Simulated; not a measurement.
System: CH5AlFN (SMILES [CH3][Al]([NH2])[F]).

Input file:

```
crystal:
  periodic: [false, false, false]
  atoms:
    - {symbol: C, position_ang: [1.161563, 0.715487, -0.936693]}
    - {symbol: Al, position_ang: [0.505423, 0.522612, 0.877599]}
    - {symbol: F, position_ang: [0.161693, 1.881510, 1.788189]}
    - {symbol: "N", position_ang: [0.229581, -1.026308, 1.677526]}
    - {symbol: H, position_ang: [-0.114756, -1.134780, 2.624853]}
    - {symbol: H, position_ang: [0.388217, -1.935809, 1.259864]}
    - {symbol: H, position_ang: [1.349414, -0.254916, -1.422078]}
    - {symbol: H, position_ang: [0.439526, 1.269646, -1.558613]}
    - {symbol: H, position_ang: [2.102241, 1.289918, -0.955327]}
basis:
  gaussian: {orbitals: def2-TZVPD}
hamiltonian: {xc: {name: PBE0}}
output: {forces: true, orbitals: {seedname: orbitals}}
```

Command:

```sh
dft run input.yaml --threads 2 --pin off --max-ram 4350MiB --events-out events.jsonl --progress --plain --runs-dir runs
```

Geometry: PBE0-D3(BJ)/def2-SVP.

Method: isolated molecule in a Gaussian basis; Kohn-Sham density functional theory, functional PBE0.

Predict the electron density and electron localisation function between the atoms.

Al–F (1.67 Å): ρ at the midpoint is about 0.87 e/Å³; the ELF peaks at about 0.85 in the valence shell of F, 0.6 Å from its nucleus, and is about 0.40 at the midpoint.
Al–N (1.76 Å): ρ is about 0.87 e/Å³ halfway; the ELF peaks at about 0.90 in the valence shell of N, 0.7 Å from its nucleus, and is about 0.65 at the midpoint.
C–Al (1.94 Å): ρ at the midpoint is about 0.74 e/Å³; the ELF peaks at about 0.95 between the atoms (a polar covalent bond).
N–H (1.01 Å): ρ is about 2.8 e/Å³ halfway; the ELF climbs to about 1 towards the hydrogen, as it does in any bond to H (a covalent bond by its length).

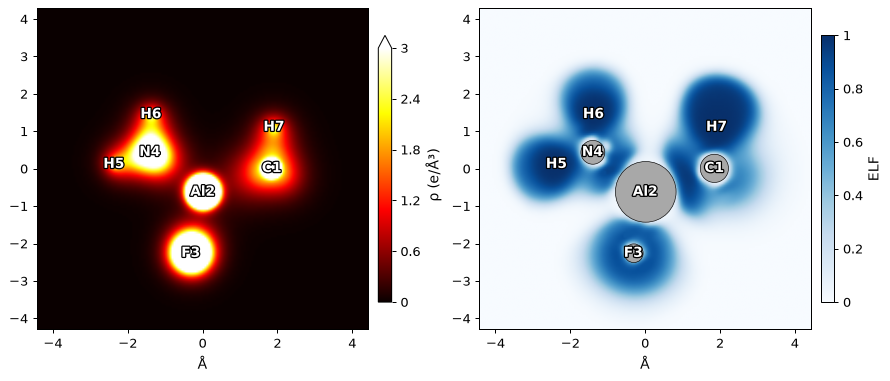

Computed electron density and electron localisation function on the plane of atoms Al2, N4 and H6, in this order. Grey discs cover the atomic cores in the ELF map. 

Run time: the run behind this (9 atoms in its input) took 16 s (wall time) on 2 threads of AMD EPYC (Zen 3). The host was shared, and the program was a development build.
